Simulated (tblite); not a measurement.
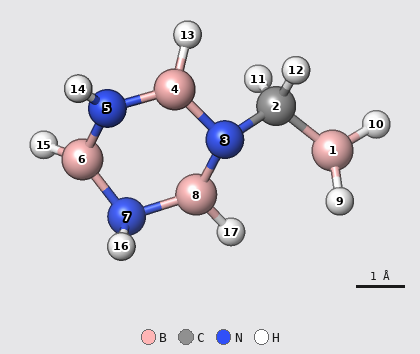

Fig. 1: The structure as given in the input (ball-and-stick view, seen at an oblique angle; atoms are numbered from 1 in the order of the input). Bond lengths as drawn: B–C 1.56 Å, B–H 1.19 to 1.20 Å, B–N 1.46 to 1.53 Å, C–H 1.11 to 1.12 Å, C–N 1.46 Å and H–N 1.01 to 1.07 Å.

# Geometry relaxation of CH9B4N3 (part 1 of 2)

- system: CH9B4N3
- method: GFN2-xTB geometry optimisation, gas phase (tblite 0.8.0)

It belongs to a series of runs on one base structure; here: constitutional isomer.

**The input**
```
{"job": {"kind": "relax", "xc": "GFN2-xTB", "basis": "xTB"}, "charge": 0, "multiplicity": 1}
B     -2.690400     0.264900    -0.566400
C     -1.479100    -0.691900    -0.341700
N     -0.461900    -0.155400     0.564900
B      0.631400    -1.207100     0.660900
N      2.005900    -0.799600     0.949900
B      2.490200     0.481100     0.371400
N      1.513600     1.657700     0.396700
B      0.091700     1.187100     0.097700
H     -2.905400     1.143900     0.202000
H     -3.559500    -0.157700    -1.272400
H     -1.058700    -0.995600    -1.322700
H     -1.867200    -1.618600     0.155100
H      0.424100    -2.268200     0.173000
H      2.620100    -1.350700     1.530000
H      3.324800     0.436300    -0.468700
H      1.573300     2.041400     1.392200
H     -0.659900     2.044300    -0.245100
```

The first line tells a small driver script what to run in tblite; the rest is the geometry in Å.

Run as:
```bash
OMP_NUM_THREADS=1 python <driver script> task.json out
```

**The program's output**
```
step      E/eV     max force
  0    -557.40967    4.442
  1    -557.98176    3.075
  2    -558.59820    1.958
  3    -558.76099    0.993
  4    -558.92099    0.894
  5    -559.02035    1.007
  6    -559.31880    1.436
  7    -559.49505    1.305
  8    -559.78842    1.516
  9    -559.94410    1.281
 10    -560.12775    0.929
 11    -560.19824    2.107
 12    -560.33039    0.955
 13    -560.39387    0.809
 14    -560.49136    0.645
 15    -560.54065    0.692
 16    -560.61719    0.553
 17    -560.64801    0.435
 18    -560.67469    0.334
 19    -560.69501    0.354
 20    -560.72049    0.416
 21    -560.73929    0.388
 22    -560.75192    0.239
 23    -560.76031    0.226
 24    -560.76650    0.215
 25    -560.77271    0.192
 26    -560.77891    0.192
 27    -560.78449    0.182
 28    -560.78939    0.180
 29    -560.79407    0.160
 30    -560.79953    0.217
 31    -560.80683    0.218
 32    -560.81576    0.207
 33    -560.82400    0.279
 34    -560.83123    0.189
 35    -560.83738    0.189
 36    -560.84294    0.178
 37    -560.84842    0.196
 38    -560.85410    0.178
 39    -560.85922    0.164
 40    -560.86361    0.147
 41    -560.86773    0.192
 42    -560.87208    0.190
 43    -560.87671    0.153
 44    -560.88118    0.189
 45    -560.88495    0.161
 46    -560.88815    0.227
 47    -560.89093    0.168
 48    -560.89339    0.132
 49    -560.89561    0.107
 50    -560.89769    0.128
 51    -560.89988    0.139
 52    -560.90192    0.132
 53    -560.90393    0.136
 54    -560.90597    0.108
 55    -560.90798    0.119
 56    -560.90981    0.098
 57    -560.91157    0.141
 58    -560.91324    0.135
 59    -560.91467    0.090
 60    -560.91602    0.084
 61    -560.91752    0.096
 62    -560.91936    0.124
 63    -560.92139    0.125
 64    -560.92333    0.107
 65    -560.92504    0.092
 66    -560.92682    0.094
 67    -560.92886    0.119
 68    -560.93093    0.147
 69    -560.93283    0.148
 70    -560.93454    0.089
 71    -560.93594    0.080
 72    -560.93704    0.096
 73    -560.93785    0.083
 74    -560.93870    0.068
 75    -560.93970    0.073
 76    -560.94093    0.090
 77    -560.94177    0.088
 78    -560.94270    0.080
 79    -560.94340    0.071
 80    -560.94402    0.056
 81    -560.94471    0.062
 82    -560.94571    0.067
 83    -560.94712    0.091
 84    -560.94908    0.108
 85    -560.95113    0.099
 86    -560.95269    0.092
 87    -560.95388    0.104
 88    -560.95506    0.107
 89    -560.95617    0.082
 90    -560.95712    0.111
 91    -560.95788    0.087
 92    -560.95852    0.037
 93    -560.95880    0.039
 94    -560.95917    0.038
 95    -560.95939    0.035
 96    -560.95966    0.036
 97    -560.95997    0.038
 98    -560.96027    0.041
 99    -560.96049    0.039
100    -560.96066    0.032
101    -560.96086    0.031
102    -560.96108    0.037
103    -560.96128    0.033
104    -560.96143    0.040
105    -560.96160    0.036
106    -560.96188    0.050
107    -560.96234    0.066
108    -560.96286    0.059
109    -560.96324    0.046
110    -560.96345    0.038
111    -560.96355    0.036
112    -560.96381    0.036
113    -560.96408    0.046
114    -560.96429    0.039
115    -560.96439    0.020
116    -560.96445    0.015
117    -560.96451    0.018
118    -560.96457    0.026
119    -560.96465    0.027
120    -560.96475    0.022
121    -560.96489    0.029
122    -560.96506    0.031
123    -560.96522    0.035
124    -560.96535    0.029
125    -560.96547    0.025
126    -560.96560    0.026
127    -560.96572    0.027
128    -560.96583    0.024
129    -560.96591    0.019
130    -560.96596    0.020
131    -560.96599    0.016
132    -560.96602    0.012
133    -560.96604    0.010
134    -560.96606    0.010
135    -560.96607    0.008
```

**Trajectory as extended XYZ (Å, eV, eV/Å), 13 of the 136 frames kept, from step=0 to step=135**
```
17
Properties=species:S:1:pos:R:3:forces:R:3 step=0 energy=-557.40967
B    -2.6904    0.2649   -0.5664   -1.2750  -0.3540   0.3960
C    -1.4791   -0.6919   -0.3417   -0.9670   0.1190   0.3520
N    -0.4619   -0.1554    0.5649    3.6760   0.0660  -2.4930
B     0.6314   -1.2071    0.6609    0.2920   1.7490   0.1760
N     2.0059   -0.7996    0.9499   -0.6120   1.2160  -0.0500
B     2.4902    0.4811    0.3714   -1.8890  -0.3910  -0.1170
N     1.5136    1.6577    0.3967   -0.2850  -1.7740   1.4090
B     0.0917    1.1871    0.0977    0.1530  -0.2220   2.1460
H    -2.9054    1.1439    0.2020    0.0730  -0.2520  -0.5030
H    -3.5595   -0.1577   -1.2724    0.4470   0.4850   0.1240
H    -1.0587   -0.9956   -1.3227   -0.0340  -0.0730   0.4590
H    -1.8672   -1.6186    0.1551    0.0760   0.4420  -0.5400
H     0.4241   -2.2682    0.1730    0.0640  -0.0020   0.7570
H     2.6201   -1.3507    1.5300    0.0830  -0.4040  -0.7340
H     3.3248    0.4363   -0.4687    0.2750   0.2210   0.6990
H     1.5733    2.0414    1.3922   -0.3080  -0.3390  -1.9170
H    -0.6599    2.0443   -0.2451    0.2330  -0.4870  -0.1630
17
Properties=species:S:1:pos:R:3:forces:R:3 step=11 energy=-560.19824
B    -2.7781    0.2568   -0.5120    0.2810  -0.3290   0.0790
C    -1.5079   -0.6845   -0.4992    0.4000   0.1560   0.1040
N    -0.1920   -0.2279    0.0400   -0.5710   0.1180   0.1200
B     0.6934   -1.2206    0.6007   -0.4830   0.1350  -0.3700
N     2.0259   -0.8437    0.8706    0.1220  -0.2910  -0.0550
B     2.4426    0.4840    0.6174    0.2960  -0.4300  -0.4270
N     1.4169    1.4597    0.6476    0.5580   2.0300  -0.0820
B     0.1114    1.1879    0.1917   -0.6420  -0.8990   0.3030
H    -3.0082    1.1462    0.1939    0.1880   0.1080   0.1990
H    -3.6083   -0.0662   -1.2504   -0.2980  -0.0820  -0.2480
H    -1.3973   -1.1354   -1.5227    0.3210   0.2940   0.7450
H    -1.7887   -1.5249    0.1583   -0.2170  -0.0130  -0.2820
H     0.4255   -2.3656    0.7697   -0.2890   0.3090  -0.1550
H     2.6830   -1.6008    1.0454   -0.1090   0.4510  -0.0910
H     3.4889    0.6507    0.1056    0.3030   0.3680   0.6330
H     1.7180    2.4624    0.7818   -0.5160  -1.4570  -0.4230
H    -0.7320    2.0338    0.0383    0.6570  -0.4680  -0.0490
17
Properties=species:S:1:pos:R:3:forces:R:3 step=22 energy=-560.75192
B    -2.7955    0.2275   -0.4851   -0.0470   0.1060  -0.0020
C    -1.5229   -0.6887   -0.4398   -0.2110   0.0840  -0.0190
N    -0.2646   -0.2383    0.1588   -0.1030  -0.0200   0.0390
B     0.6742   -1.2296    0.5685   -0.0400  -0.0820  -0.1140
N     2.0356   -0.8570    0.7155   -0.1040   0.0290   0.0940
B     2.4781    0.4868    0.5943   -0.1000  -0.0370   0.0190
N     1.4479    1.4516    0.4741    0.0300   0.0900   0.0290
B     0.0825    1.1366    0.2319    0.1170   0.0080  -0.1140
H    -2.9488    1.1276    0.2449   -0.0260  -0.0970  -0.0160
H    -3.6469   -0.0566   -1.2464    0.1350   0.0180   0.1250
H    -1.2763   -1.0698   -1.4422   -0.0570  -0.0260   0.0590
H    -1.9103   -1.5727    0.1009    0.2000   0.0070  -0.0020
H     0.3074   -2.3444    0.7400    0.1820   0.1310  -0.0830
H     2.7081   -1.5796    0.9211    0.0190   0.0040  -0.0200
H     3.6207    0.7803    0.5734   -0.1300  -0.0430   0.1200
H     1.6958    2.4287    0.5085    0.0430  -0.0050  -0.0650
H    -0.6919    2.0097    0.0582    0.0920  -0.1660  -0.0510
17
Properties=species:S:1:pos:R:3:forces:R:3 step=34 energy=-560.83123
B    -2.8166    0.2381   -0.3944    0.0480   0.0250  -0.0160
C    -1.5507   -0.6822   -0.4000    0.1090  -0.0350  -0.0010
N    -0.2578   -0.2455    0.1303    0.0010   0.1000   0.0200
B     0.6796   -1.2519    0.4953    0.0450   0.1310  -0.1280
N     2.0115   -0.8458    0.7411    0.0730  -0.0450   0.1070
B     2.4488    0.5004    0.6945    0.0790  -0.0530  -0.0260
N     1.4572    1.4717    0.4190    0.0310  -0.1250   0.0710
B     0.1085    1.1283    0.1297    0.0500  -0.0090  -0.0950
H    -2.9856    1.1243    0.3358    0.0340   0.0530   0.1540
H    -3.6387   -0.0233   -1.1796   -0.1410  -0.0310  -0.0010
H    -1.3680   -1.0270   -1.4266   -0.0070  -0.0920  -0.0300
H    -1.8273   -1.5918    0.1526   -0.1560  -0.0330  -0.0800
H     0.3891   -2.3942    0.5388   -0.0320   0.0800   0.0060
H     2.6894   -1.5624    0.9474    0.0380  -0.0100   0.0390
H     3.5868    0.7668    0.8490   -0.1120   0.0690   0.0280
H     1.7337    2.4415    0.3959   -0.0830  -0.0080  -0.0100
H    -0.6670    1.9650   -0.1522    0.0220  -0.0190  -0.0360
17
Properties=species:S:1:pos:R:3:forces:R:3 step=45 energy=-560.88495
B    -2.8085    0.2563   -0.3078   -0.0120  -0.0310   0.0070
C    -1.5586   -0.6815   -0.4424    0.0230  -0.0110   0.0300
N    -0.2408   -0.2597    0.0365    0.0740   0.0040  -0.0770
B     0.7159   -1.2451    0.4046   -0.0450  -0.1140  -0.0070
N     2.0197   -0.8388    0.7896   -0.0890  -0.0760   0.0130
B     2.4319    0.5144    0.8060    0.0050  -0.0390  -0.1040
N     1.4597    1.4486    0.3810    0.1020   0.1130   0.0530
B     0.1425    1.1036   -0.0133    0.0400   0.0590  -0.0190
H    -2.9266    1.0765    0.5130    0.1260  -0.0120   0.0250
H    -3.7130    0.0238   -1.0116   -0.0370   0.0170  -0.0110
H    -1.4466   -1.0676   -1.4659    0.0180   0.0480   0.0330
H    -1.8667   -1.5620    0.1454    0.0010  -0.0540  -0.0250
H     0.4353   -2.3906    0.3622    0.0290   0.0400   0.0650
H     2.6807   -1.5568    1.0444   -0.0030   0.0190   0.0230
H     3.5226    0.8414    1.1044   -0.0650  -0.0380   0.0240
H     1.7336    2.4179    0.3352   -0.0690   0.0350   0.0090
H    -0.5882    1.9316   -0.4045   -0.0970   0.0420  -0.0390
17
Properties=species:S:1:pos:R:3:forces:R:3 step=56 energy=-560.90981
B    -2.7761    0.2509   -0.2486    0.0050   0.0090   0.0110
C    -1.5473   -0.6924   -0.4842   -0.0600  -0.0220  -0.0280
N    -0.2192   -0.2673   -0.0458   -0.0160   0.0120  -0.0350
B     0.7148   -1.2524    0.3673   -0.0640  -0.0020   0.0540
N     1.9958   -0.8341    0.7932    0.0220   0.0230   0.0470
B     2.3948    0.5233    0.8246    0.0020  -0.0300  -0.0180
N     1.4502    1.4627    0.3476    0.0070   0.0580   0.0370
B     0.1535    1.0997   -0.1033    0.0340   0.0260  -0.0060
H    -2.7701    1.0356    0.6152   -0.0220  -0.0010  -0.0100
H    -3.7415    0.0780   -0.8908    0.0610   0.0260   0.0510
H    -1.4750   -1.0577   -1.5168   -0.0030   0.0430  -0.0260
H    -1.8283   -1.5845    0.1001    0.0130  -0.0510  -0.0370
H     0.4277   -2.3905    0.3711   -0.0160  -0.0900   0.0110
H     2.6428   -1.5367    1.1150    0.0300  -0.0120  -0.0110
H     3.4567    0.8262    1.2215    0.0190   0.0950  -0.0130
H     1.6996    2.4419    0.3382   -0.0090  -0.0940  -0.0190
H    -0.5853    1.9094   -0.5276   -0.0040   0.0100  -0.0090
17
Properties=species:S:1:pos:R:3:forces:R:3 step=68 energy=-560.93093
B    -2.7335    0.2450   -0.1534   -0.0200   0.0190   0.0170
C    -1.5471   -0.7120   -0.5299    0.0030   0.0600  -0.0070
N    -0.2130   -0.2995   -0.0918   -0.0050  -0.0020   0.0060
B     0.6988   -1.2679    0.3993    0.0090   0.0210  -0.0290
N     1.9711   -0.8309    0.8449    0.0340   0.0470   0.0450
B     2.3512    0.5327    0.8604    0.1280   0.0440  -0.0580
N     1.4251    1.4558    0.3197   -0.0180  -0.0390   0.0470
B     0.1597    1.0690   -0.1839   -0.0500  -0.0440  -0.0100
H    -2.6297    1.0012    0.7315   -0.0320  -0.0550  -0.0070
H    -3.7396    0.1659   -0.7470    0.0300  -0.0220   0.0350
H    -1.5235   -0.9171   -1.6085    0.0400   0.0240  -0.0260
H    -1.7670   -1.6883   -0.0728   -0.0410   0.0280  -0.0270
H     0.4120   -2.4083    0.4285    0.0010  -0.0280   0.0310
H     2.6241   -1.5226    1.1824   -0.0360   0.0400   0.0150
H     3.3929    0.8964    1.2682   -0.0040  -0.0760   0.0250
H     1.6714    2.4338    0.3020    0.0020  -0.0270  -0.0370
H    -0.5599    1.8589   -0.6730   -0.0390   0.0100  -0.0180
```

Run time: the GFN2-xTB geometry optimisation behind this (17 atoms in its input) needed 1.3 s of wall time on one thread of Arm Neoverse N1, with a peak memory of 0.18 GiB. The host was shared with other jobs, which can slow a run.
